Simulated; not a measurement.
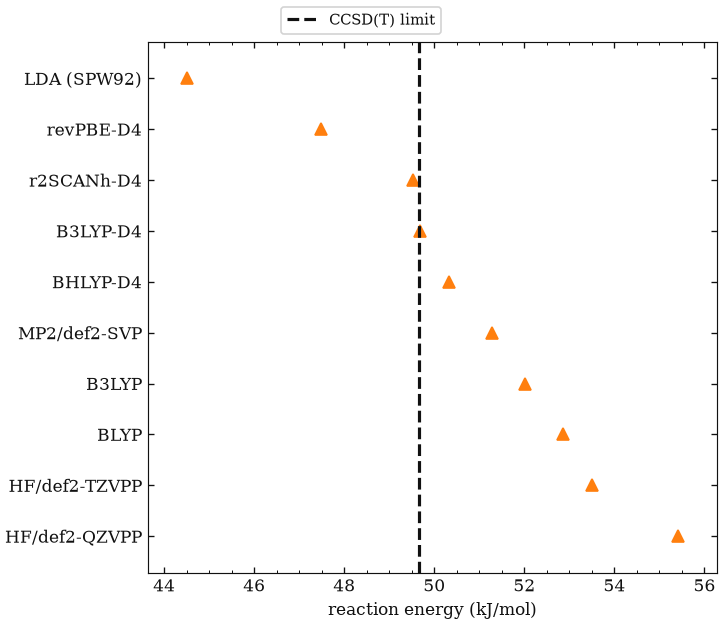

Electronic reaction energy of AlH₂SF ([F][AlH][SH]) + H₂O (O) → AlH₃SO ([OH][AlH][SH]) + HF (F) (SMILES in brackets) at several levels (functionals in def2-TZVPP unless a basis is named), isolated molecules at PBE0-D4 triple-zeta geometries, minima by their frequencies, no zero-point or thermal terms. The line is frozen-core CCSD(T) at the basis limit (MP2 extrapolated from triple and quadruple zeta, plus CCSD(T) less MP2 in a smaller set). No dispersion term is added to B3LYP and BLYP. The distance of MP2/def2-SVP to the limit includes basis error.

Question: What do zero-point energy and temperature add?

Answer: Zero-point change −2.5 kJ/mol; at 298.15 K and 1 bar the CCSD(T) limit plus thermal terms gives an enthalpy of reaction of 47.6 and a free energy of 49.6 kJ/mol (harmonic PBE0-D4 modes, ideal gas).

Question: Give the values.

Answer:
| level | kJ/mol | less CCSD(T) limit |
| --- | --- | --- |
| LDA (SPW92) | 44.5 | −5.2 |
| revPBE-D4 | 47.5 | −2.2 |
| r2SCANh-D4 | 49.5 | −0.1 |
| B3LYP-D4 | 49.7 | 0.0 |
| BHLYP-D4 | 50.3 | 0.7 |
| MP2/def2-SVP | 51.3 | 1.6 |
| B3LYP | 52.0 | 2.3 |
| BLYP | 52.9 | 3.2 |
| HF/def2-TZVPP | 53.5 | 3.8 |
| HF/def2-QZVPP | 55.4 | 5.7 |
| CCSD(T) limit | 49.7 | 0.0 |
